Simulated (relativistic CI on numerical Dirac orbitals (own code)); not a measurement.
# Relativistic CI calculation for Ti²⁺

- system: Ti²⁺.
- method: Dirac-Coulomb-Breit CI, KLI orbitals optimised for each configuration, model QED (radiative potential, 1s self-energy scaled to tabulated hydrogen-like ionisation energies), valence Slater integrals scaled by 0.8, multiplet model of photoemission in the sudden approximation (relativistic CI on numerical Dirac orbitals, in-house)

### Input
```
atom Ti  Z=22  charge=2  electrons=20
nucleus A=48  rms_radius_fm=3.5921
hamiltonian dirac-coulomb  breit=on  qed=on  c_scale=1
orbitals kli  potential=per-configuration
slater_scale 0.8
correlation none
mixing on
configurations
  [Ar] 3d2
  [He] 2s2 2p5 3s2 3p6 3d2
end
photoemission 2p T=300 lorentz=0.5 gauss=0.6
crystal_field free
```

Hardware: 1 CPU thread, shared host.

The program writes its results to a structured record and prints no log; tables and figures of this report are taken from that record.

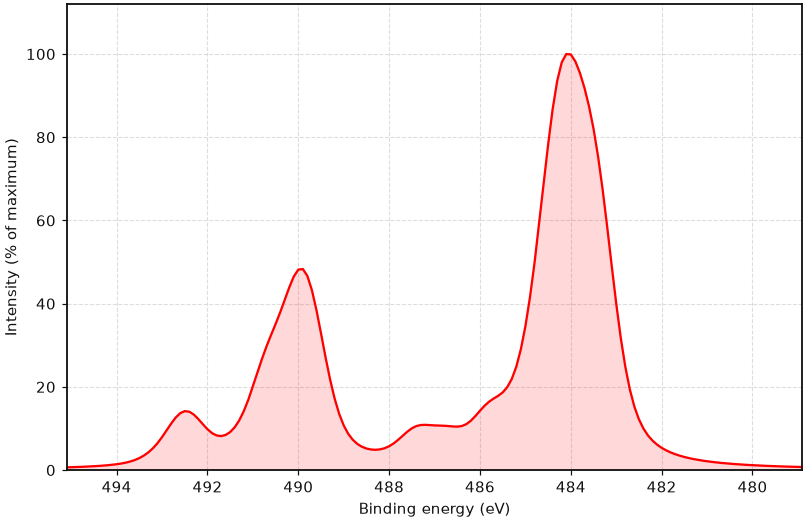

Figure 1. 2p photoemission of Ti²⁺, [Ar] 3d², in no crystal field (free ion). Multiplet model: relativistic Dirac–Coulomb–Breit theory, one configuration a step, Slater integrals scaled by 0.8, 300 K, Voigt broadening (Lorentzian 0.5 eV, Gaussian 0.6 eV full widths), computed with a radial Dirac CI code. The main maxima lie at 484.1 eV (100), 489.9 eV (48) and 492.5 eV (14), heights in % of the largest; the centroid is at 486.2 eV. The ground state has S = 1.00.

### Results in brief

```
quantity      value
 outcome  converged
```

### Notes

Caveats: free-ion energies without screening by ligands, so binding energies differ from solids by tens of eV.
